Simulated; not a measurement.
# linear C chain: one chain at several levels of theory, part 2 of 3

Wanted: the relaxed geometry and the open channels of the linear C chain, by several methods.

DFT PBE, plane waves, PAW; relaxation of a chain's period (the session's first sound run).

So far. Step 2 (Relaxation of atoms and period, level PBE, cutoff 420 …): The cell's length comes to 1.283 Å with no moment.

### Step 3. Bands of the perfect wire, level PBE, cutoff 420 eV

This step: DFT PBE, plane waves, PAW; channels and complex bands of a perfect chain.

At the relaxed period the Bloch states of the perfect chain are found at each energy: those that move forward count the open channels, and those that decay describe how a disturbance dies away inside the wire itself. An energy step of 0.035 eV is under the 0.039 eV that the program asks for its thermal average at 300 K.

Contents of input.yaml:

```yaml
crystal:
  lattice:
    - [7.5, 0.0, 0.0]
    - [0.0, 7.5, 0.0]
    - [0.0, 0.0, 1.2825155507]
  atoms:
    - { symbol: C, position: [0.5, 0.5, 0.0] }
kpoints:
  mp_grid: { grid: [1, 1, 63] }
  band_path: { path: ["Γ", Z], npoints: 60 }
scf:
  occupations: { method: fermi_dirac, width: 0.05 }
hamiltonian:
  xc: pbe
output:
  transmission:
    e_range: [-2, 2]
    de: 0.035
    kmesh: [1, 1]
    reduced_basis: true
    leads: [[0, 0]]
  dos: { projected: true, e_range: [-6, 4] }
  write_potential: true
  write_density: true
  volumetric_format: npy
  elf: true
```

The run is started by

```sh
$ dft run input.yaml --threads 4 --pin off --max-ram 8192MiB --backend cpu --events-out ev --progress --plain --runs-dir out
```

Numbers of over 12 decimals in the logs are rounded to 6 here.

The log of the run:

```text
[...]
Crystal: 1 atoms, lattice volume = 72.141 Å³
Basis set: ecut = 420 eV, 1405 PW (Γ)
Bands: 6, of which v1, the nominal top of the filled ones, is band 2 counted from 1 (1 counted from 0)
Symmetry: 16 space group operations
[...]
k-points: 32 of 63
[...]
SCF iter   1: F=—  HF=-249.958402 eV  |F-HF|=—  |Δ(HF+E_count)|=         —  Δρ=3.15e-3  dr2=2.75e-3  ethr=1.77e-3  ⟨swp⟩=5.6  Hψ=1640  notcnv=0
[...]
SCF iter   6: F=-249.959571 eV  HF=-249.959571 eV  |F-HF|=7.53e-12  |Δ(HF+E_count)|=   2.72e-9  Δρ=1.62e-7  dr2=2.01e-11  ethr=7.36e-12  ⟨swp⟩=2.9  Hψ=792  notcnv=0
SCF 1 converged in 6 iterations: F = -249.959571 eV  dr2 = 2.01e-11
[...]
NSCF: frozen V_eff on 61 k-points
transmission: 2 of 12 steps passed
transmission: 4 of 12 steps passed
[...]
transmission: 12 of 12 steps passed
WARN: The output density's exchange-correlation potential varies sharply where the density is thin. Do not read a vacuum level from v_tot or v_xc, or from such a field of the output density. On a cell that repeats whose density bears no net charge and no dipole along the vacuum's axis use v_es (v_loc + v_h of the components); under efield.dipole_correction with no amplitude use v_es + v_field, which holds any externa [...]
SCF converged after 6 iterations
Free energy (F): -249.959571 eV
[...]
Internal energy: -249.956000 eV  (E = F + TS)
E sigma→0 (E₀):  -249.957786 eV
Entropy (-TS):   -0.003571 eV (-3.571 meV/atom)
Fermi energy:    -3.691265 eV
[...]
--- Band table (eV; the first three rows and the last of 32) ---
[...]
--- Transmission ---
  basis      : 497 plane waves across, 2 finite elements along
  points     : 1, standing for a mesh of 1 x 1
  filling    : by the input's occupations and mesh, since the crystals that have channels conduct as metals do. If one of these is a semiconductor, that mesh has misplaced its level
  energies   : 115 from -2.000000 to 1.990000 eV about the Fermi level, 0.035000 eV apart; the leads are filled to 0.000000 eV, and channels, transmission and decay are at -0.005000 eV
  crystal 0  : C1, at the sites [0, 0], period 1.2825 Å: whole cells are its period
    offset         : up to 0.0000 Å between an atom of the period and one for which it stands
    filled         : 112.3 meV over the level at which it is neutral
    channels       : 2.000000e0 a spin
    conductance    : 2.7549e14 S/m² at 300 K; may be off by some 0.0 % by where its bands' edges are placed, 0.0 % from the distance to neutral
```

The job ended after 4 s (4 threads of Arm Neoverse V1, shared host; peak memory 0.34 GiB; 13 s of CPU time).

The column dr2 measures how far the density is from self-consistency, as an energy; F and HF (Harris–Foulkes) agree once it is small.

Numbers from this step:

- energy at zero smearing: -249.9578 eV
- channels at the energy nearest the Fermi level, one spin: 2
- conductance of the lead as this run defines it: 2.000 G₀
- band gap: 0 eV

The open channels of the lead, one spin stays at 2 for energy from -2 to 1.99 eV.

The slowest values at each energy, most degenerate partners merged, listed up to 1.5 1/Å. Table of Im kz of the slowest decaying states by energy, zero at the Fermi level:

```tsv
energy (eV)	decay 1 (Å⁻¹)	decay 2 (Å⁻¹)	decay 3 (Å⁻¹)	decay 4 (Å⁻¹)
-2.0000	0.866	1.27	1.47	-
-1.7550	0.868	1.24	1.44	1.49
-1.5100	0.869	1.22	1.42	1.47
-1.2650	0.870	1.19	1.40	1.45
-0.9850	0.870	1.16	1.37	1.42
-0.7400	0.869	1.13	1.35	1.40
-0.4950	0.867	1.10	1.32	1.38
-0.2500	0.865	1.07	1.30	1.35
-0.0050	0.863	1.04	1.27	1.33
0.2400	0.860	1.00	1.25	1.30
0.4850	0.856	0.970	1.22	1.28
0.7650	0.851	0.930	1.19	1.25
1.0100	0.846	0.894	1.17	1.22
1.2550	0.840	0.856	1.14	1.20
1.5000	0.817	0.833	1.11	1.17
1.7450	0.775	0.826	1.08	1.14
```

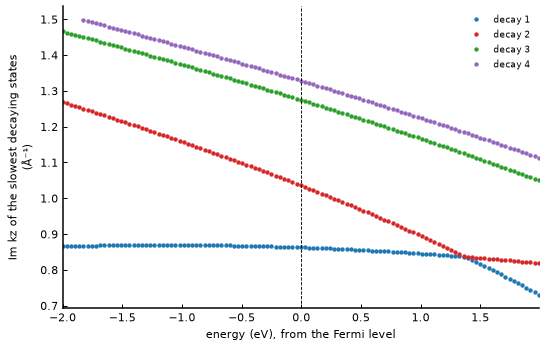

Im kz of the slowest decaying states against energy.

Electronic bands along the path, in eV, zero at the Fermi level:

```tsv
point	band 2	band 3	band 4	band 5	band 6
Γ	-5.43	-5.43	3.95	6.19	6.68
Z	8.47	11.03	11.03	22.74	22.74
```

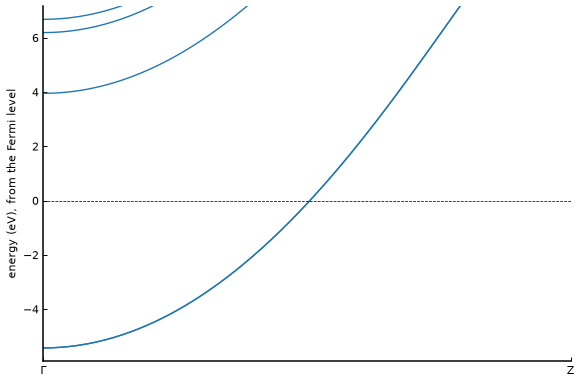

Electronic bands along the path.

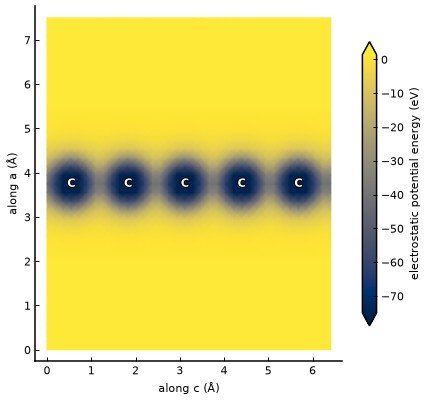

Electrostatic potential energy in the ca plane at fractional y = 0.500, with atoms of C within 0.2 Å of it. With pseudopotentials it is smooth inside the atoms' cores, unlike the true potential. The map starts off the cell's origin, so that atoms lie inside it.

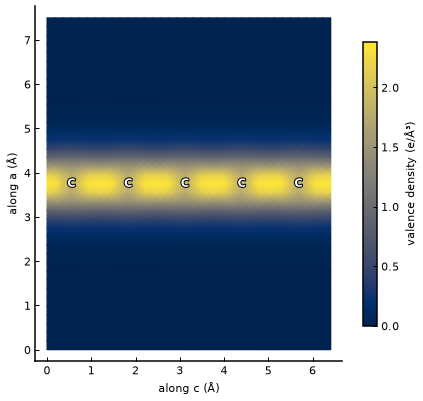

Valence density in the ca plane at fractional y = 0.500, with atoms of C within 0.2 Å of it. It is the smooth field of the valence electrons, not physical close to the nuclei. The map starts off the cell's origin, so that atoms lie inside it.

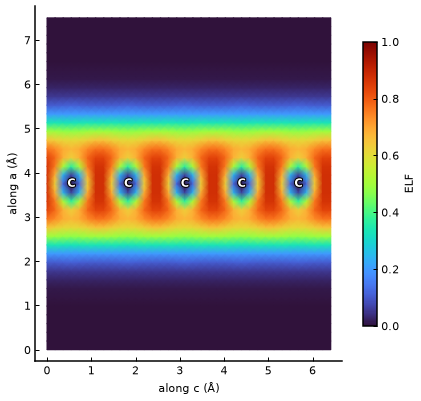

ELF in the ca plane at fractional y = 0.500, with atoms of C within 0.2 Å of it. It is the smooth field of the valence electrons, not physical close to the nuclei. The map starts off the cell's origin, so that atoms lie inside it.

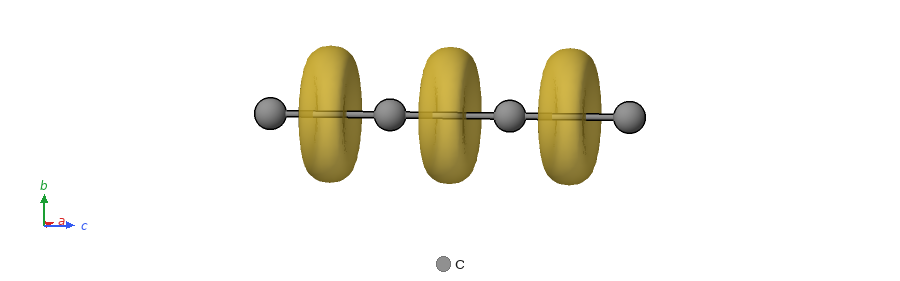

Surface of ELF = 0.8. 1×1×3 cells are drawn.

By hand: the program gives 2.7549 × 10^14 S/m² over the cell's cross-section of 56.25 Å² = 5.625 × 10^-19 m², so one cell conducts 1.550 × 10^-4 S. Divided by G0 = 2e²/h = 7.748 × 10^-5 S this is 2.00 G0, a resistance of 6.45 kΩ.

At the computed energy nearest the Fermi level there are 2 channels a spin, and the thermal average gives 2.00 G₀.

### Step 4. The relaxed wire, cutoff 500 eV

This step: DFT r2SCAN, plane waves, PAW; relaxation of a chain's period.

The relaxation is repeated under another functional. r2SCAN also reads the kinetic-energy density; it often gives larger moments and wider gaps than PBE, at a higher cost. Against the first PBE run of this kind, the cutoff is 500 eV against 420.

Contents of input.yaml:

```yaml
crystal:
  lattice:
    - [7.5, 0.0, 0.0]
    - [0.0, 7.5, 0.0]
    - [0.0, 0.0, 1.4136]
  atoms:
    - { symbol: C, position: [0.5, 0.5, 0.0], spin: 0.3 }
magnetization:
  spin_polarized: true
kpoints:
  mp_grid: { grid: [1, 1, 57] }
scf:
  occupations: { method: fermi_dirac, width: 0.05 }
hamiltonian:
  xc: r2scan
relax:
  cell: { fix: [a, b, alpha, beta, gamma] }
  max_steps: 60
```

The log of the run:

```text
[...]
Crystal: 1 atoms, lattice volume = 79.515 Å³
Basis set: ecut = 500 eV, 2069 PW (Γ), exchange–correlation on 240×240×48 points (64 copies of the dense FFT grid, shifted against one another)
Bands: 7, of which v1, the nominal top of the filled ones, is band 2 counted from 1 (1 counted from 0)
Symmetry: 16 space group operations
[...]
0.017389       0.000000       0.000000
        0.000000       0.017389       0.000000
        0.000000       0.000000       0.016812
  P = ⅓ Tr σ = 0.0172 GPa (0.172 kbar)
--- Relaxed structure (4 steps of the walk, 4 accepted, 1 SCFs on fresh bases) ---
[...]
cell:  # Å, volume = 71.6993 Å³
    - [7.5, 0.0, 0.0]
    - [0.0, 7.5, 0.0]
    - [0.0, 0.0, 1.274654]
  atoms:
    - { symbol: C, position: [0.5, 0.5, 0.0] }
[key lines of the parts left out:]
SCF converged after 6 iterations
Magnetization: -0.0000 μB (2.0000 up, 2.0000 down)
Free energy (F): -250.598434 eV
Fermi energy:    -3.973022 eV
```

Wall time 14 s (4 threads); peak memory 0.53 GiB; 51 s of CPU time.

The steps of the relaxation:

```tsv
step	energy less that of the first step (eV)	largest force component (eV/Å)	pressure (GPa)	volume (Å³)
1	0.0000	0.0000	-7.20	79.52
2	-0.4283	0.0000	-4.37	75.64
3	-0.6006	0.0000	-0.07	71.76
4	-0.6007	0.0000	0.01	71.70
5*	-0.6001	0.0000	0.02	71.70
```

Relaxation steps marked * repeat the geometry before them on a plane-wave basis chosen anew for their cell, so energy and pressure can jump there.

```tsv
cell as run	before	after	change
c (Å)	1.414	1.275	-9.8 %
```

The relaxed structure:

```cif
data_structure
_symmetry_space_group_name_H-M 'P 1'
_symmetry_Int_Tables_number 1
_cell_length_a 7.5000
_cell_length_b 7.5000
_cell_length_c 1.2747
_cell_angle_alpha 90.000
_cell_angle_beta 90.000
_cell_angle_gamma 90.000
_cell_volume 71.70
loop_
_atom_site_label
_atom_site_type_symbol
_atom_site_fract_x
_atom_site_fract_y
_atom_site_fract_z
_atom_site_occupancy
C1 C 0.50000 0.50000 0.00000 1
```

The cell's length comes to 1.275 Å, -0.6 % against the first run, with no moment.

The cell shrank by 9.8 % in its periodic edges.

### Step 5. Bands of the perfect wire, level r2SCAN, cutoff 500 eV

This step: DFT r2SCAN, plane waves, PAW; channels and complex bands of a perfect chain.

The channels are counted again under r2SCAN, at the period that it gave. Its window is narrower, to save time.

Contents of input.yaml:

```yaml
crystal:
  lattice:
    - [7.5, 0.0, 0.0]
    - [0.0, 7.5, 0.0]
    - [0.0, 0.0, 1.2746544694]
  atoms:
    - { symbol: C, position: [0.5, 0.5, 0.0] }
kpoints:
  mp_grid: { grid: [1, 1, 63] }
  band_path: { path: ["Γ", Z], npoints: 60 }
scf:
  occupations: { method: fermi_dirac, width: 0.05 }
hamiltonian:
  xc: r2scan
output:
  transmission:
    e_range: [-0.7, 0.7]
    de: 0.035
    kmesh: [1, 1]
    reduced_basis: true
    leads: [[0, 0]]
  dos: { projected: true, e_range: [-6, 4] }
```

The log of the run:

```text
[...]
Crystal: 1 atoms, lattice volume = 71.699 Å³
Basis set: ecut = 500 eV, 1845 PW (Γ), exchange–correlation on 240×240×40 points (64 copies of the dense FFT grid, shifted against one another)
Bands: 6, of which v1, the nominal top of the filled ones, is band 2 counted from 1 (1 counted from 0)
Symmetry: 16 space group operations
[...]
k-points: 32 of 63
[...]
Fermi energy:    -3.706984 eV
[...]
--- Band table (eV; the first three rows and the last of 32) ---
[...]
--- Transmission ---
  basis      : 593 plane waves across, 2 finite elements along
  points     : 1, standing for a mesh of 1 x 1
[...]
crystal 0  : C1, at the sites [0, 0], period 1.2747 Å: whole cells are its period
[...]
filled         : 125.1 meV over the level at which it is neutral
    channels       : 2.000000e0 a spin
[...]
[key lines of the parts left out:]
SCF converged after 6 iterations
Free energy (F): -250.598916 eV
```

Run time: 4.5 s. Hardware: 4 threads; peak memory 0.47 GiB.

The open channels of the lead, one spin stays at 2 for energy from -0.7 to 0.7 eV.

At the computed energy nearest the Fermi level there are 2 channels a spin, and the thermal average gives 2.00 G₀.

### Step 6. Relaxation of atoms and period

This step: DFT RPBE, plane waves, PAW; relaxation of a chain's period.

The relaxation is repeated under another functional. RPBE strengthens the exchange enhancement and tends to longer, weaker bonds than PBE.

Contents of input.yaml:

```yaml
crystal:
  lattice:
    - [7.5, 0.0, 0.0]
    - [0.0, 7.5, 0.0]
    - [0.0, 0.0, 1.4136]
  atoms:
    - { symbol: C, position: [0.5, 0.5, 0.0], spin: 0.3 }
magnetization:
  spin_polarized: true
kpoints:
  mp_grid: { grid: [1, 1, 57] }
scf:
  occupations: { method: fermi_dirac, width: 0.05 }
hamiltonian:
  xc: rpbe
relax:
  cell: { fix: [a, b, alpha, beta, gamma] }
  max_steps: 60
```

The log of the run:

```text
[...]
Crystal: 1 atoms, lattice volume = 79.515 Å³
Basis set: ecut = 420 eV, 1581 PW (Γ), exchange–correlation on 108×108×20 points (8 copies of the dense FFT grid, shifted against one another)
Bands: 7, of which v1, the nominal top of the filled ones, is band 2 counted from 1 (1 counted from 0)
Symmetry: 16 space group operations
[...]
0.015568       0.000000       0.000000
        0.000000       0.015568       0.000000
        0.000000       0.000000      -0.001597
  P = ⅓ Tr σ = 0.0098 GPa (0.098 kbar)
--- Relaxed structure (5 steps of the walk, 5 accepted, 2 SCFs on fresh bases) ---
[...]
cell:  # Å, volume = 72.3784 Å³
    - [7.5, 0.0, 0.0]
    - [0.0, 7.5, 0.0]
    - [0.0, 0.0, 1.286728]
  atoms:
    - { symbol: C, position: [0.5, 0.5, 0.0] }
[key lines of the parts left out:]
SCF converged after 3 iterations
Magnetization: 0.0000 μB (2.0000 up, 2.0000 down)
Free energy (F): -251.360878 eV
Fermi energy:    -3.858383 eV
```

It took 5.3 s on 4 threads; peak memory 0.31 GiB.

The steps of the relaxation:

```tsv
step	energy less that of the first step (eV)	largest force component (eV/Å)	pressure (GPa)	volume (Å³)
1	0.0000	0.0000	-6.38	79.52
2	-0.3680	0.0000	-3.50	75.64
3	-0.4773	0.0000	0.84	71.76
4	-0.4818	0.0000	0.01	72.39
5*	-0.4807	0.0000	-0.01	72.39
6	-0.4807	0.0000	0.01	72.38
7*	-0.4807	0.0000	0.01	72.38
```

Relaxation steps marked * repeat the geometry before them on a plane-wave basis chosen anew for their cell, so energy and pressure can jump there.

```tsv
cell as run	before	after	change
c (Å)	1.414	1.287	-9.0 %
```

Final coordinates:

```xyz
1
Lattice="7.5000 0.0000 0.0000 0.0000 7.5000 0.0000 0.0000 0.0000 1.2867" Properties=species:S:1:pos:R:3
C     3.7500    3.7500    0.0000
```

The cell's length comes to 1.287 Å, +0.3 % against the first run, with no moment.

The cell shrank by 9.0 % in its periodic edges.

### Step 7. The wire at its relaxed period, level RPBE, cutoff 420 eV

This step: DFT RPBE, plane waves, PAW; channels and complex bands of a perfect chain.

The channels are counted again under RPBE, at the period that it gave.

Contents of input.yaml:

```yaml
crystal:
  lattice:
    - [7.5, 0.0, 0.0]
    - [0.0, 7.5, 0.0]
    - [0.0, 0.0, 1.2867277183]
  atoms:
    - { symbol: C, position: [0.5, 0.5, 0.0] }
kpoints:
  mp_grid: { grid: [1, 1, 63] }
  band_path: { path: ["Γ", Z], npoints: 60 }
scf:
  occupations: { method: fermi_dirac, width: 0.05 }
hamiltonian:
  xc: rpbe
output:
  transmission:
    e_range: [-2, 2]
    de: 0.035
    kmesh: [1, 1]
    reduced_basis: true
    leads: [[0, 0]]
  dos: { projected: true, e_range: [-6, 4] }
```

The log of the run:

```text
[...]
Crystal: 1 atoms, lattice volume = 72.378 Å³
Basis set: ecut = 420 eV, 1405 PW (Γ)
Bands: 6, of which v1, the nominal top of the filled ones, is band 2 counted from 1 (1 counted from 0)
Symmetry: 16 space group operations
[...]
k-points: 32 of 63
[...]
Fermi energy:    -3.622392 eV
[...]
--- Band table (eV; the first three rows and the last of 32) ---
[...]
--- Transmission ---
  basis      : 497 plane waves across, 2 finite elements along
  points     : 1, standing for a mesh of 1 x 1
[...]
crystal 0  : C1, at the sites [0, 0], period 1.2867 Å: whole cells are its period
[...]
filled         : 111.2 meV over the level at which it is neutral
    channels       : 2.000000e0 a spin
[...]
[key lines of the parts left out:]
SCF converged after 6 iterations
Free energy (F): -251.361294 eV
```

Run time: 3.8 s. Hardware: 4 threads; peak memory 0.34 GiB.

The open channels of the lead, one spin stays at 2 for energy from -2 to 1.99 eV.

At the computed energy nearest the Fermi level there are 2 channels a spin, and the thermal average gives 2.00 G₀.

### Step 8. Relaxing the period

This step: DFT PBEsol, plane waves, PAW; relaxation of a chain's period.

The relaxation is repeated under another functional. PBEsol weakens PBE's gradient terms and usually lands between LDA and PBE.

Contents of input.yaml:

```yaml
crystal:
  lattice:
    - [7.5, 0.0, 0.0]
    - [0.0, 7.5, 0.0]
    - [0.0, 0.0, 1.4136]
  atoms:
    - { symbol: C, position: [0.5, 0.5, 0.0], spin: 0.3 }
magnetization:
  spin_polarized: true
kpoints:
  mp_grid: { grid: [1, 1, 57] }
scf:
  occupations: { method: fermi_dirac, width: 0.05 }
hamiltonian:
  xc: pbesol
relax:
  cell: { fix: [a, b, alpha, beta, gamma] }
  max_steps: 60
```

The log of the run:

```text
[...]
Crystal: 1 atoms, lattice volume = 79.515 Å³
Basis set: ecut = 420 eV, 1581 PW (Γ), exchange–correlation on 108×108×20 points (8 copies of the dense FFT grid, shifted against one another)
Bands: 7, of which v1, the nominal top of the filled ones, is band 2 counted from 1 (1 counted from 0)
Symmetry: 16 space group operations
[...]
0.012172       0.000000       0.000000
        0.000000       0.012172       0.000000
        0.000000       0.000000      -0.000850
  P = ⅓ Tr σ = 0.0078 GPa (0.078 kbar)
--- Relaxed structure (5 steps of the walk, 5 accepted, 2 SCFs on fresh bases) ---
[...]
cell:  # Å, volume = 72.0635 Å³
    - [7.5, 0.0, 0.0]
    - [0.0, 7.5, 0.0]
    - [0.0, 0.0, 1.281130]
  atoms:
    - { symbol: C, position: [0.5, 0.5, 0.0] }
[key lines of the parts left out:]
SCF converged after 3 iterations
Magnetization: 0.0000 μB (2.0000 up, 2.0000 down)
Free energy (F): -245.586953 eV
Fermi energy:    -3.962766 eV
```

Wall time 5.2 s (4 threads); peak memory 0.31 GiB.

The steps of the relaxation:

```tsv
step	energy less that of the first step (eV)	largest force component (eV/Å)	pressure (GPa)	volume (Å³)
1	0.0000	0.0000	-6.72	79.52
2	-0.3937	0.0000	-3.86	75.64
3	-0.5312	0.0000	0.43	71.76
4	-0.5323	0.0000	0.01	72.08
5*	-0.5309	0.0000	-0.01	72.08
6	-0.5309	0.0000	0.01	72.06
7*	-0.5309	0.0000	0.01	72.06
```

Relaxation steps marked * repeat the geometry before them on a plane-wave basis chosen anew for their cell, so energy and pressure can jump there.

```tsv
cell as run	before	after	change
c (Å)	1.414	1.281	-9.4 %
```

Final coordinates:

```xyz
1
Lattice="7.5000 0.0000 0.0000 0.0000 7.5000 0.0000 0.0000 0.0000 1.2811" Properties=species:S:1:pos:R:3
C     3.7500    3.7500    0.0000
```

The cell's length comes to 1.281 Å, -0.1 % against the first run, with no moment.

The cell shrank by 9.4 % in its periodic edges.

### Step 9. Bands of the perfect wire, level PBEsol, cutoff 420 eV

This step: DFT PBEsol, plane waves, PAW; channels and complex bands of a perfect chain.

The channels are counted again under PBEsol, at the period that it gave.

Contents of input.yaml:

```yaml
crystal:
  lattice:
    - [7.5, 0.0, 0.0]
    - [0.0, 7.5, 0.0]
    - [0.0, 0.0, 1.2811296275]
  atoms:
    - { symbol: C, position: [0.5, 0.5, 0.0] }
kpoints:
  mp_grid: { grid: [1, 1, 63] }
  band_path: { path: ["Γ", Z], npoints: 60 }
scf:
  occupations: { method: fermi_dirac, width: 0.05 }
hamiltonian:
  xc: pbesol
output:
  transmission:
    e_range: [-2, 2]
    de: 0.035
    kmesh: [1, 1]
    reduced_basis: true
    leads: [[0, 0]]
  dos: { projected: true, e_range: [-6, 4] }
```

The log of the run:

```text
[...]
Crystal: 1 atoms, lattice volume = 72.064 Å³
Basis set: ecut = 420 eV, 1389 PW (Γ)
Bands: 6, of which v1, the nominal top of the filled ones, is band 2 counted from 1 (1 counted from 0)
Symmetry: 16 space group operations
[...]
k-points: 32 of 63
[...]
Fermi energy:    -3.723891 eV
[...]
--- Band table (eV; the first three rows and the last of 32) ---
[...]
--- Transmission ---
  basis      : 497 plane waves across, 2 finite elements along
  points     : 1, standing for a mesh of 1 x 1
[...]
crystal 0  : C1, at the sites [0, 0], period 1.2811 Å: whole cells are its period
[...]
filled         : 112.8 meV over the level at which it is neutral
    channels       : 2.000000e0 a spin
[...]
[key lines of the parts left out:]
SCF converged after 6 iterations
Free energy (F): -245.587383 eV
```

It took 3.9 s on 4 threads; peak memory 0.34 GiB.

At the computed energy nearest the Fermi level there are 2 channels a spin, and the thermal average gives 2.00 G₀.

(Continued in part 3 of 3.)

[Logs are printed without paths, hosts, clocks, repeated set-up lines and the standing remarks that a program may print on its own settings, such as how far it seeks lower states.]

[Hosts, paths, dates, database ids (printed as entryN), source tags and the programs' standing remarks are cut or masked in the printed files.]
